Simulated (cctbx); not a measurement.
# What bonding does to the structure factors of RbAu

RbAu (space group Pm3̄m, No. 221), a = 4.189 Å. Static structure factors of the conventional cell, from a PBE density from GPAW (a 450 eV cutoff and 6 × 6 × 6 k-points), are set against those of free spherical atoms at the same places. The cell and the atoms were relaxed with PBE first. The right panel gives the relative changes of the structure factors for X-rays and for electrons, without the weakest reflections.

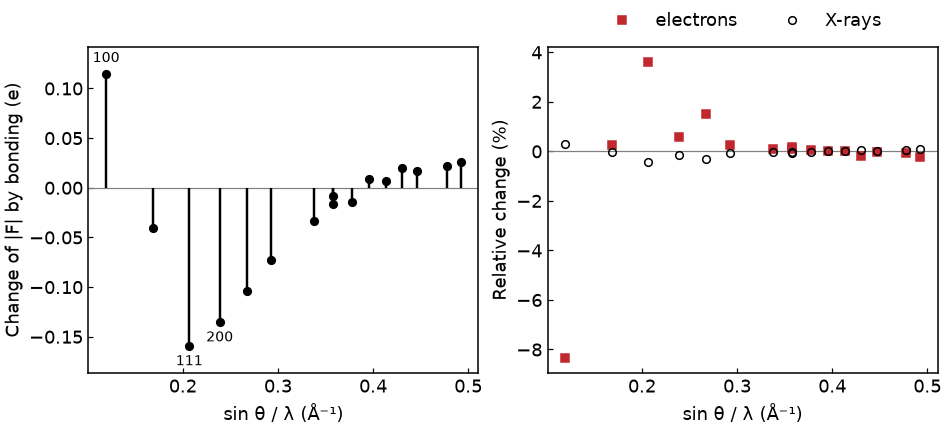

Among the reflections shown the largest change is on 111: |F| goes from 37.60 to 37.45 e, a change of −0.4 %. Past 0.34 Å⁻¹ no reflection shown changes by more than 0.04 e. The outer electrons, which bonding moves, are spread out in space, so they scatter to low angles; the compact cores rule the rest. Electrons feel the nuclei and the electrons together, and at low angles the two nearly cancel, so the same change of density weighs more: for electrons the structure factor of 100 changes by −8.4 %, for X-rays by 0.3 %.

| reflection | d (Å) | free atoms (e) | crystal (e) | change (e) |
| --- | --- | --- | --- | --- |
| 100 | 4.189 | 40.63 | 40.75 | 0.114 |
| 110 | 2.962 | 100.61 | 100.57 | −0.041 |
| 111 | 2.419 | 37.60 | 37.45 | −0.159 |
| 200 | 2.095 | 91.71 | 91.58 | −0.135 |
| 210 | 1.873 | 35.40 | 35.30 | −0.104 |
| 211 | 1.710 | 85.37 | 85.29 | −0.073 |
| 220 | 1.481 | 80.50 | 80.46 | −0.034 |
| 221 | 1.396 | 32.09 | 32.09 | −0.008 |

The run says nothing on whether this crystal structure is the stable one.

Values given without a source come from calculations.

Measured cost of this study's runs, whether or not they are used above (RbAu), on shared hosts:

| program | run | level | atoms | k-mesh | cutoff | hardware | wall time |
| --- | --- | --- | --- | --- | --- | --- | --- |
| GPAW | SCF and density | PBE | 2 | 6×6×6 | 450 eV | 4 MPI ranks of Arm Neoverse V2 | 5.1 s |
| cctbx | structure factors | – | – | – | – | 1 thread of Arm Neoverse V2 | 0.29 s |

Each time is that of one step. Some steps read the files of earlier runs, which need not all be listed here.
